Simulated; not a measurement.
Molecular dynamics of AlNH₅OF (part 1 of 4)

The run: molecular dynamics of AlNH₅OF. Method and program: RKS PBE0/6-31G*.

It belongs to a series of runs on one base structure; here: dynamics from the highest image of the converged band. Figures and captions count atoms from 1; the log counts them from 0 in places.

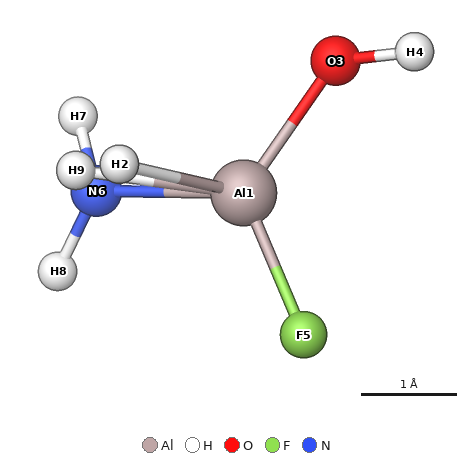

Figure 1. The structure as given in the input (ball-and-stick view, seen at a tilt; atoms are numbered from 1 in the order of the input). Sticks mark near contacts.

### The input
```yaml
crystal:
  periodic: [false, false, false]
  atoms:
    - { symbol: Al, position_ang: [0.111456, 0.382458, -0.058927] }
    - { symbol: H, position_ang: [-0.265142, -0.095062, 1.655764] }
    - { symbol: O, position_ang: [1.682787, -0.122101, -0.49481] }
    - { symbol: H, position_ang: [1.819373, -0.946135, -0.970324] }
    - { symbol: F, position_ang: [-1.234778, 0.009733, -0.95132] }
    - { symbol: "N", position_ang: [0.089206, 2.034966, 0.827935] }
    - { symbol: H, position_ang: [0.956585, 2.533333, 1.005316] }
    - { symbol: H, position_ang: [-0.676694, 2.6944, 0.731325] }
    - { symbol: H, position_ang: [-0.168791, 0.90141, 1.657942] }
basis:
  gaussian: { orbitals: "6-31G*" }
hamiltonian:
  xc: pbe0
md:
  timestep: 0.5
  n_steps: 200
  ensemble: nve
  temperature: 100.0
  initial_velocities: maxwell_boltzmann
  seed: 7563
```

Launched with:
```bash
dft run input.yaml --threads 1 --pin off --max-ram 2048MiB --backend cpu --events-out ev --progress --plain --runs-dir out
```

### The program's output
```
Engine: dft, aarch64-unknown-linux-gnu
Functional definition: PBE0
  parameter a = 0.25
  parameter kappa = 0.804
  parameter beta = 0.06672455060314922
  exchange = (1 - a)*pbe_x(kappa = kappa, mu = beta*pi^2/3) + a*exact_x
  correlation = pbe_c(beta = beta)
768 factors; integrals over basis functions are off by at most 5.4e-4 eV
mean field evaluation 1: about -12915.0590 eV, gradient 7.5e1 eV
mean field evaluation 2: about -12900.8040 eV, gradient 1.1e2 eV
mean field evaluation 4: about -12924.6848 eV, gradient 5.3e0 eV
mean field evaluation 8: about -12924.7445 eV, gradient 6.2e-2 eV
mean field -12924.74447538 eV, -474.9755987637 hartree, gradient 6.0e-5 eV, S^2 0.000000; 0 other end points of the search recorded, 0 dependent functions left out
the calculation of the forces begins
reference -12924.74451180 eV, -474.9756001022 hartree; 21, 21 occupied and 53, 53 virtual orbitals, 768 factors
md step     0: t =     0.00 fs  T =   100.0 K  F+E_penalty+E_count = -12924.74447538 eV  E_kin = 0.090482 eV  conserved = -12924.65399338 eV  (24 SCF iters)
these checks for a lower state are left out or cut short: starts, cluster_reference, orbital_swaps, neighbouring_geometries, increment
768 factors; integrals over basis functions are off by at most 5.3e-4 eV
mean field evaluation 16: about -12924.7232 eV, gradient 2.7e-3 eV
mean field -12924.73766459 eV, -474.9753484719 hartree, gradient 5.9e-6 eV, S^2 0.000000; 0 other end points of the search recorded, 0 dependent functions left out
the calculation of the forces begins
reference -12924.73770103 eV, -474.9753498109 hartree; 21, 21 occupied and 53, 53 virtual orbitals, 768 factors
md step     1: t =     0.50 fs  T =    92.6 K  F+E_penalty+E_count = -12924.73766459 eV  E_kin = 0.083824 eV  conserved = -12924.65384036 eV  (28 SCF iters)
[... from here on the SCF iterations and repeated set-up lines of each step are left out, up to the last step ...]
md step     2: t =     1.00 fs  T =    74.0 K  F+E_penalty+E_count = -12924.72025753 eV  E_kin = 0.066991 eV  conserved = -12924.65326683 eV  (28 SCF iters)
md step     3: t =     1.50 fs  T =    53.9 K  F+E_penalty+E_count = -12924.70132757 eV  E_kin = 0.048753 eV  conserved = -12924.65257422 eV  (28 SCF iters)
md step     4: t =     2.00 fs  T =    43.5 K  F+E_penalty+E_count = -12924.69153565 eV  E_kin = 0.039319 eV  conserved = -12924.65221635 eV  (23 SCF iters)
md step     5: t =     2.50 fs  T =    48.5 K  F+E_penalty+E_count = -12924.69635211 eV  E_kin = 0.043916 eV  conserved = -12924.65243657 eV  (22 SCF iters)
md step     6: t =     3.00 fs  T =    65.7 K  F+E_penalty+E_count = -12924.71247233 eV  E_kin = 0.059423 eV  conserved = -12924.65304936 eV  (28 SCF iters)
md step     7: t =     3.50 fs  T =    85.0 K  F+E_penalty+E_count = -12924.73051241 eV  E_kin = 0.076884 eV  conserved = -12924.65362794 eV  (28 SCF iters)
md step     8: t =     4.00 fs  T =    96.7 K  F+E_penalty+E_count = -12924.74136499 eV  E_kin = 0.087507 eV  conserved = -12924.65385843 eV  (27 SCF iters)
md step     9: t =     4.50 fs  T =    96.6 K  F+E_penalty+E_count = -12924.74110678 eV  E_kin = 0.087414 eV  conserved = -12924.65369282 eV  (28 SCF iters)
md step    10: t =     5.00 fs  T =    87.0 K  F+E_penalty+E_count = -12924.73199141 eV  E_kin = 0.078720 eV  conserved = -12924.65327100 eV  (30 SCF iters)
md step    11: t =     5.50 fs  T =    74.8 K  F+E_penalty+E_count = -12924.72043995 eV  E_kin = 0.067649 eV  conserved = -12924.65279117 eV  (30 SCF iters)
md step    12: t =     6.00 fs  T =    68.0 K  F+E_penalty+E_count = -12924.71393846 eV  E_kin = 0.061505 eV  conserved = -12924.65243345 eV  (29 SCF iters)
md step    13: t =     6.50 fs  T =    72.7 K  F+E_penalty+E_count = -12924.71811821 eV  E_kin = 0.065790 eV  conserved = -12924.65232840 eV  (24 SCF iters)
md step    14: t =     7.00 fs  T =    90.7 K  F+E_penalty+E_count = -12924.73464245 eV  E_kin = 0.082112 eV  conserved = -12924.65253041 eV  (30 SCF iters)
md step    15: t =     7.50 fs  T =   118.7 K  F+E_penalty+E_count = -12924.76037253 eV  E_kin = 0.107385 eV  conserved = -12924.65298715 eV  (30 SCF iters)
md step    16: t =     8.00 fs  T =   148.9 K  F+E_penalty+E_count = -12924.78827304 eV  E_kin = 0.134747 eV  conserved = -12924.65352592 eV  (28 SCF iters)
md step    17: t =     8.50 fs  T =   172.8 K  F+E_penalty+E_count = -12924.81019892 eV  E_kin = 0.156310 eV  conserved = -12924.65388848 eV  (26 SCF iters)
md step    18: t =     9.00 fs  T =   184.6 K  F+E_penalty+E_count = -12924.82091475 eV  E_kin = 0.167073 eV  conserved = -12924.65384178 eV  (28 SCF iters)
md step    19: t =     9.50 fs  T =   185.9 K  F+E_penalty+E_count = -12924.82154912 eV  E_kin = 0.168199 eV  conserved = -12924.65335057 eV  (28 SCF iters)
md step    20: t =    10.00 fs  T =   184.8 K  F+E_penalty+E_count = -12924.81990285 eV  E_kin = 0.167213 eV  conserved = -12924.65268986 eV  (28 SCF iters)
md step    21: t =    10.50 fs  T =   192.1 K  F+E_penalty+E_count = -12924.82614787 eV  E_kin = 0.173839 eV  conserved = -12924.65230874 eV  (28 SCF iters)
md step    22: t =    11.00 fs  T =   214.0 K  F+E_penalty+E_count = -12924.84612441 eV  E_kin = 0.193658 eV  conserved = -12924.65246658 eV  (24 SCF iters)
md step    23: t =    11.50 fs  T =   248.1 K  F+E_penalty+E_count = -12924.87750598 eV  E_kin = 0.224497 eV  conserved = -12924.65300907 eV  (28 SCF iters)
md step    24: t =    12.00 fs  T =   285.6 K  F+E_penalty+E_count = -12924.91199640 eV  E_kin = 0.258449 eV  conserved = -12924.65354701 eV  (27 SCF iters)
md step    25: t =    12.50 fs  T =   317.5 K  F+E_penalty+E_count = -12924.94110279 eV  E_kin = 0.287311 eV  conserved = -12924.65379209 eV  (28 SCF iters)
md step    26: t =    13.00 fs  T =   339.2 K  F+E_penalty+E_count = -12924.96064764 eV  E_kin = 0.306951 eV  conserved = -12924.65369695 eV  (27 SCF iters)
md step    27: t =    13.50 fs  T =   351.9 K  F+E_penalty+E_count = -12924.97175050 eV  E_kin = 0.318373 eV  conserved = -12924.65337793 eV  (27 SCF iters)
md step    28: t =    14.00 fs  T =   360.5 K  F+E_penalty+E_count = -12924.97919075 eV  E_kin = 0.326196 eV  conserved = -12924.65299463 eV  (28 SCF iters)
md step    29: t =    14.50 fs  T =   371.6 K  F+E_penalty+E_count = -12924.98891779 eV  E_kin = 0.336231 eV  conserved = -12924.65268687 eV  (27 SCF iters)
md step    30: t =    15.00 fs  T =   390.4 K  F+E_penalty+E_count = -12925.00576474 eV  E_kin = 0.353204 eV  conserved = -12924.65256025 eV  (27 SCF iters)
md step    31: t =    15.50 fs  T =   418.9 K  F+E_penalty+E_count = -12925.03171026 eV  E_kin = 0.379033 eV  conserved = -12924.65267726 eV  (27 SCF iters)
md step    32: t =    16.00 fs  T =   455.2 K  F+E_penalty+E_count = -12925.06490895 eV  E_kin = 0.411881 eV  conserved = -12924.65302811 eV  (27 SCF iters)
md step    33: t =    16.50 fs  T =   493.4 K  F+E_penalty+E_count = -12925.09993874 eV  E_kin = 0.446443 eV  conserved = -12924.65349543 eV  (27 SCF iters)
md step    34: t =    17.00 fs  T =   525.9 K  F+E_penalty+E_count = -12925.12974044 eV  E_kin = 0.475883 eV  conserved = -12924.65385704 eV  (28 SCF iters)
md step    35: t =    17.50 fs  T =   547.3 K  F+E_penalty+E_count = -12925.14907474 eV  E_kin = 0.495195 eV  conserved = -12924.65387990 eV  (27 SCF iters)
md step    36: t =    18.00 fs  T =   557.5 K  F+E_penalty+E_count = -12925.15796092 eV  E_kin = 0.504462 eV  conserved = -12924.65349918 eV  (27 SCF iters)
md step    37: t =    18.50 fs  T =   563.1 K  F+E_penalty+E_count = -12925.16243800 eV  E_kin = 0.509492 eV  conserved = -12924.65294629 eV  (24 SCF iters)
md step    38: t =    19.00 fs  T =   572.9 K  F+E_penalty+E_count = -12925.17095538 eV  E_kin = 0.518331 eV  conserved = -12924.65262444 eV  (27 SCF iters)
md step    39: t =    19.50 fs  T =   592.0 K  F+E_penalty+E_count = -12925.18839349 eV  E_kin = 0.535633 eV  conserved = -12924.65276096 eV  (27 SCF iters)
md step    40: t =    20.00 fs  T =   618.4 K  F+E_penalty+E_count = -12925.21270803 eV  E_kin = 0.559499 eV  conserved = -12924.65320915 eV  (27 SCF iters)
md step    41: t =    20.50 fs  T =   644.7 K  F+E_penalty+E_count = -12925.23700849 eV  E_kin = 0.583379 eV  conserved = -12924.65362938 eV  (27 SCF iters)
md step    42: t =    21.00 fs  T =   664.0 K  F+E_penalty+E_count = -12925.25458143 eV  E_kin = 0.600787 eV  conserved = -12924.65379400 eV  (27 SCF iters)
md step    43: t =    21.50 fs  T =   672.8 K  F+E_penalty+E_count = -12925.26248432 eV  E_kin = 0.608796 eV  conserved = -12924.65368863 eV  (27 SCF iters)
md step    44: t =    22.00 fs  T =   672.6 K  F+E_penalty+E_count = -12925.26200802 eV  E_kin = 0.608585 eV  conserved = -12924.65342299 eV  (27 SCF iters)
md step    45: t =    22.50 fs  T =   667.5 K  F+E_penalty+E_count = -12925.25711791 eV  E_kin = 0.603995 eV  conserved = -12924.65312293 eV  (27 SCF iters)
md step    46: t =    23.00 fs  T =   662.7 K  F+E_penalty+E_count = -12925.25247437 eV  E_kin = 0.599589 eV  conserved = -12924.65288562 eV  (27 SCF iters)
md step    47: t =    23.50 fs  T =   662.1 K  F+E_penalty+E_count = -12925.25181591 eV  E_kin = 0.599037 eV  conserved = -12924.65277907 eV  (22 SCF iters)
md step    48: t =    24.00 fs  T =   667.5 K  F+E_penalty+E_count = -12925.25681250 eV  E_kin = 0.603966 eV  conserved = -12924.65284614 eV  (27 SCF iters)
md step    49: t =    24.50 fs  T =   677.8 K  F+E_penalty+E_count = -12925.26639253 eV  E_kin = 0.613305 eV  conserved = -12924.65308745 eV  (27 SCF iters)
md step    50: t =    25.00 fs  T =   689.0 K  F+E_penalty+E_count = -12925.27682360 eV  E_kin = 0.623399 eV  conserved = -12924.65342468 eV  (27 SCF iters)
md step    51: t =    25.50 fs  T =   695.6 K  F+E_penalty+E_count = -12925.28304597 eV  E_kin = 0.629360 eV  conserved = -12924.65368592 eV  (27 SCF iters)
md step    52: t =    26.00 fs  T =   693.7 K  F+E_penalty+E_count = -12925.28135392 eV  E_kin = 0.627678 eV  conserved = -12924.65367547 eV  (27 SCF iters)
md step    53: t =    26.50 fs  T =   684.0 K  F+E_penalty+E_count = -12925.27225795 eV  E_kin = 0.618921 eV  conserved = -12924.65333689 eV  (27 SCF iters)
md step    54: t =    27.00 fs  T =   672.2 K  F+E_penalty+E_count = -12925.26112472 eV  E_kin = 0.608249 eV  conserved = -12924.65287549 eV  (27 SCF iters)
md step    55: t =    27.50 fs  T =   665.7 K  F+E_penalty+E_count = -12925.25499135 eV  E_kin = 0.602353 eV  conserved = -12924.65263883 eV  (22 SCF iters)
md step    56: t =    28.00 fs  T =   668.3 K  F+E_penalty+E_count = -12925.25745452 eV  E_kin = 0.604660 eV  conserved = -12924.65279455 eV  (25 SCF iters)
md step    57: t =    28.50 fs  T =   677.5 K  F+E_penalty+E_count = -12925.26620937 eV  E_kin = 0.613035 eV  conserved = -12924.65317486 eV  (28 SCF iters)
md step    58: t =    29.00 fs  T =   687.4 K  F+E_penalty+E_count = -12925.27542722 eV  E_kin = 0.621950 eV  conserved = -12924.65347742 eV  (27 SCF iters)
md step    59: t =    29.50 fs  T =   692.6 K  F+E_penalty+E_count = -12925.28022008 eV  E_kin = 0.626680 eV  conserved = -12924.65354039 eV  (27 SCF iters)
md step    60: t =    30.00 fs  T =   691.7 K  F+E_penalty+E_count = -12925.27923559 eV  E_kin = 0.625837 eV  conserved = -12924.65339870 eV  (27 SCF iters)
md step    61: t =    30.50 fs  T =   686.5 K  F+E_penalty+E_count = -12925.27434815 eV  E_kin = 0.621176 eV  conserved = -12924.65317225 eV  (27 SCF iters)
md step    62: t =    31.00 fs  T =   680.7 K  F+E_penalty+E_count = -12925.26891810 eV  E_kin = 0.615954 eV  conserved = -12924.65296431 eV  (28 SCF iters)
md step    63: t =    31.50 fs  T =   677.8 K  F+E_penalty+E_count = -12925.26615017 eV  E_kin = 0.613315 eV  conserved = -12924.65283471 eV  (22 SCF iters)
md step    64: t =    32.00 fs  T =   680.0 K  F+E_penalty+E_count = -12925.26806924 eV  E_kin = 0.615256 eV  conserved = -12924.65281337 eV  (23 SCF iters)
md step    65: t =    32.50 fs  T =   687.5 K  F+E_penalty+E_count = -12925.27499025 eV  E_kin = 0.622077 eV  conserved = -12924.65291321 eV  (23 SCF iters)
md step    66: t =    33.00 fs  T =   698.7 K  F+E_penalty+E_count = -12925.28532474 eV  E_kin = 0.632203 eV  conserved = -12924.65312219 eV  (29 SCF iters)
md step    67: t =    33.50 fs  T =   710.1 K  F+E_penalty+E_count = -12925.29584733 eV  E_kin = 0.642470 eV  conserved = -12924.65337714 eV  (28 SCF iters)
md step    68: t =    34.00 fs  T =   717.5 K  F+E_penalty+E_count = -12925.30277715 eV  E_kin = 0.649228 eV  conserved = -12924.65354884 eV  (28 SCF iters)
md step    69: t =    34.50 fs  T =   718.7 K  F+E_penalty+E_count = -12925.30378816 eV  E_kin = 0.650294 eV  conserved = -12924.65349378 eV  (28 SCF iters)
md step    70: t =    35.00 fs  T =   714.9 K  F+E_penalty+E_count = -12925.30006623 eV  E_kin = 0.646878 eV  conserved = -12924.65318834 eV  (28 SCF iters)
md step    71: t =    35.50 fs  T =   711.3 K  F+E_penalty+E_count = -12925.29645498 eV  E_kin = 0.643626 eV  conserved = -12924.65282882 eV  (28 SCF iters)
md step    72: t =    36.00 fs  T =   713.6 K  F+E_penalty+E_count = -12925.29841839 eV  E_kin = 0.645705 eV  conserved = -12924.65271370 eV  (23 SCF iters)
md step    73: t =    36.50 fs  T =   723.6 K  F+E_penalty+E_count = -12925.30767962 eV  E_kin = 0.654729 eV  conserved = -12924.65295062 eV  (23 SCF iters)
md step    74: t =    37.00 fs  T =   737.5 K  F+E_penalty+E_count = -12925.32067629 eV  E_kin = 0.667340 eV  conserved = -12924.65333634 eV  (27 SCF iters)
md step    75: t =    37.50 fs  T =   749.2 K  F+E_penalty+E_count = -12925.33148721 eV  E_kin = 0.677913 eV  conserved = -12924.65357445 eV  (25 SCF iters)
md step    76: t =    38.00 fs  T =   754.5 K  F+E_penalty+E_count = -12925.33620953 eV  E_kin = 0.682666 eV  conserved = -12924.65354366 eV  (27 SCF iters)
md step    77: t =    38.50 fs  T =   753.3 K  F+E_penalty+E_count = -12925.33493304 eV  E_kin = 0.681603 eV  conserved = -12924.65333026 eV  (27 SCF iters)
md step    78: t =    39.00 fs  T =   748.8 K  F+E_penalty+E_count = -12925.33064403 eV  E_kin = 0.677556 eV  conserved = -12924.65308833 eV  (25 SCF iters)
md step    79: t =    39.50 fs  T =   744.9 K  F+E_penalty+E_count = -12925.32695171 eV  E_kin = 0.674028 eV  conserved = -12924.65292370 eV  (29 SCF iters)
md step    80: t =    40.00 fs  T =   744.4 K  F+E_penalty+E_count = -12925.32639568 eV  E_kin = 0.673524 eV  conserved = -12924.65287193 eV  (23 SCF iters)
md step    81: t =    40.50 fs  T =   748.1 K  F+E_penalty+E_count = -12925.32978300 eV  E_kin = 0.676854 eV  conserved = -12924.65292929 eV  (22 SCF iters)
md step    82: t =    41.00 fs  T =   755.0 K  F+E_penalty+E_count = -12925.33618487 eV  E_kin = 0.683106 eV  conserved = -12924.65307886 eV  (30 SCF iters)
md step    83: t =    41.50 fs  T =   762.5 K  F+E_penalty+E_count = -12925.34322199 eV  E_kin = 0.689933 eV  conserved = -12924.65328893 eV  (29 SCF iters)
md step    84: t =    42.00 fs  T =   767.2 K  F+E_penalty+E_count = -12925.34763801 eV  E_kin = 0.694143 eV  conserved = -12924.65349465 eV  (29 SCF iters)
md step    85: t =    42.50 fs  T =   765.7 K  F+E_penalty+E_count = -12925.34641043 eV  E_kin = 0.692825 eV  conserved = -12924.65358587 eV  (27 SCF iters)
md step    86: t =    43.00 fs  T =   757.1 K  F+E_penalty+E_count = -12925.33845882 eV  E_kin = 0.685004 eV  conserved = -12924.65345454 eV  (27 SCF iters)
md step    87: t =    43.50 fs  T =   743.9 K  F+E_penalty+E_count = -12925.32616410 eV  E_kin = 0.673056 eV  conserved = -12924.65310789 eV  (27 SCF iters)
md step    88: t =    44.00 fs  T =   732.0 K  F+E_penalty+E_count = -12925.31504011 eV  E_kin = 0.662288 eV  conserved = -12924.65275166 eV  (28 SCF iters)
md step    89: t =    44.50 fs  T =   727.1 K  F+E_penalty+E_count = -12925.31053526 eV  E_kin = 0.657860 eV  conserved = -12924.65267478 eV  (22 SCF iters)
md step    90: t =    45.00 fs  T =   730.3 K  F+E_penalty+E_count = -12925.31380165 eV  E_kin = 0.660834 eV  conserved = -12924.65296813 eV  (27 SCF iters)
md step    91: t =    45.50 fs  T =   737.2 K  F+E_penalty+E_count = -12925.32042273 eV  E_kin = 0.667019 eV  conserved = -12924.65340372 eV  (27 SCF iters)
md step    92: t =    46.00 fs  T =   740.6 K  F+E_penalty+E_count = -12925.32374064 eV  E_kin = 0.670088 eV  conserved = -12924.65365313 eV  (27 SCF iters)
md step    93: t =    46.50 fs  T =   736.2 K  F+E_penalty+E_count = -12925.31971413 eV  E_kin = 0.666136 eV  conserved = -12924.65357763 eV  (28 SCF iters)
md step    94: t =    47.00 fs  T =   724.9 K  F+E_penalty+E_count = -12925.30914374 eV  E_kin = 0.655863 eV  conserved = -12924.65328043 eV  (25 SCF iters)
md step    95: t =    47.50 fs  T =   711.0 K  F+E_penalty+E_count = -12925.29631672 eV  E_kin = 0.643358 eV  conserved = -12924.65295847 eV  (29 SCF iters)
md step    96: t =    48.00 fs  T =   700.0 K  F+E_penalty+E_count = -12925.28609246 eV  E_kin = 0.633337 eV  conserved = -12924.65275550 eV  (30 SCF iters)
md step    97: t =    48.50 fs  T =   695.1 K  F+E_penalty+E_count = -12925.28162493 eV  E_kin = 0.628905 eV  conserved = -12924.65271986 eV  (30 SCF iters)
md step    98: t =    49.00 fs  T =   697.0 K  F+E_penalty+E_count = -12925.28349035 eV  E_kin = 0.630655 eV  conserved = -12924.65283485 eV  (28 SCF iters)
md step    99: t =    49.50 fs  T =   703.8 K  F+E_penalty+E_count = -12925.28986842 eV  E_kin = 0.636811 eV  conserved = -12924.65305720 eV  (29 SCF iters)
md step   100: t =    50.00 fs  T =   711.6 K  F+E_penalty+E_count = -12925.29723574 eV  E_kin = 0.643908 eV  conserved = -12924.65332740 eV  (29 SCF iters)
md step   101: t =    50.50 fs  T =   716.0 K  F+E_penalty+E_count = -12925.30138739 eV  E_kin = 0.647829 eV  conserved = -12924.65355846 eV  (30 SCF iters)
md step   102: t =    51.00 fs  T =   713.1 K  F+E_penalty+E_count = -12925.29889030 eV  E_kin = 0.645256 eV  conserved = -12924.65363411 eV  (30 SCF iters)
md step   103: t =    51.50 fs  T =   702.3 K  F+E_penalty+E_count = -12925.28889585 eV  E_kin = 0.635439 eV  conserved = -12924.65345677 eV  (30 SCF iters)
md step   104: t =    52.00 fs  T =   686.8 K  F+E_penalty+E_count = -12925.27450029 eV  E_kin = 0.621445 eV  conserved = -12924.65305481 eV  (29 SCF iters)
md step   105: t =    52.50 fs  T =   673.5 K  F+E_penalty+E_count = -12925.26208271 eV  E_kin = 0.609424 eV  conserved = -12924.65265873 eV  (30 SCF iters)
md step   106: t =    53.00 fs  T =   668.8 K  F+E_penalty+E_count = -12925.25770283 eV  E_kin = 0.605118 eV  conserved = -12924.65258461 eV  (29 SCF iters)
```

The PBE0/6-31G* dynamics run behind this (9 atoms in its input) needed 9.2 min on one thread of Arm Neoverse V1, with a peak memory of 0.14 GiB. The host was shared, and the program was a development build.
